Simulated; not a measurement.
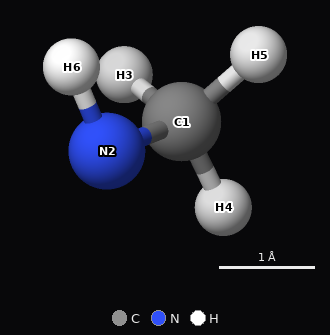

Fig. 1: The structure (ball-and-stick view, seen at a tilt; atoms are numbered from 1 in the order of the input). Bond lengths as drawn: C–H 1.09 to 1.10 Å, C–N 1.43 Å and H–N 1.02 Å.

# CH4N (charge +1): single-point calculation

System: CH4N, charge +1.
Method: PBEsol/aug-pcseg-1, UKS.

The geometry is that of the parent species in another charge or spin state. The geometry comes from this level: PBE0-D4/def2-TZVP.

Input file:
```yaml
basis:
  gaussian: {orbitals: aug-pcseg-1.json, fitting: {mean_field: x2c-jfit}}
crystal:
  periodic: [false, false, false]
  atoms:
    - {symbol: C, position_ang: [-0.068100, -0.273300, -0.237300]}
    - {symbol: "N", position_ang: [-0.284200, 0.423100, 0.992400]}
    - {symbol: H, position_ang: [-0.267300, 0.373500, -1.106000]}
    - {symbol: H, position_ang: [-0.712900, -1.151300, -0.303700]}
    - {symbol: H, position_ang: [0.978900, -0.597100, -0.342200]}
    - {symbol: H, position_ang: [0.353600, 1.225100, 0.996700]}
total_charge: 1
magnetization: {spin_polarized: true}
hamiltonian: {xc: pbesol, pseudopotentials: {relativity: none}}
accuracy: low
```

Launched with:
```bash
dft run input.yaml --threads 1 --pin off --max-ram 2610MiB --events-out events.jsonl --progress --plain --runs-dir runs
```

Log:
```
Functional definition: PBEsol
  name "PBEsol"
  exchange = pbesol_x
  correlation = pbesol_c
184 factors; integrals over basis functions are off by at most 3.9e-1 eV
mean field evaluation 1: about -2555.0918 eV, gradient 4.6e1 eV
mean field evaluation 2: about -2550.4631 eV, gradient 5.3e1 eV
mean field evaluation 4: about -2564.9732 eV, gradient 9.6e0 eV
mean field evaluation 8: about -2565.4512 eV, gradient 1.3e-2 eV
mean field evaluation 16: about -2565.5189 eV, gradient 6.8e-1 eV
mean field evaluation 32: about -2565.4015 eV, gradient 5.5e0 eV
mean field -2565.59323780 eV, -94.2838124674 hartree, gradient 1.9e-5 eV, S^2 0.525474; 3 other end points of the search recorded, 0 dependent functions left out
reference -2565.59329504 eV, -94.2838145710 hartree; 8, 8 occupied and 74, 74 virtual orbitals, 184 factors
Total energy: -2565.59329504 eV, -94.2838145710 hartree
```

Summary:

| quantity | value |
| --- | --- |
| outcome | converged |
| total energy | −94.283815 hartree |
| basis functions | 82 |
| ⟨S²⟩ | 0.525 |
| SCF solution under orbital rotations | stable |
| hardware | 1 thread of Arm Neoverse V2, 128 GiB of memory available, shared host |
| wall time | 3.6 s |
| peak memory | 0.21 GiB |

The input asks for low accuracy. ⟨S²⟩ is 0.53 against 0.00 for a pure state: the solution is spin-contaminated.
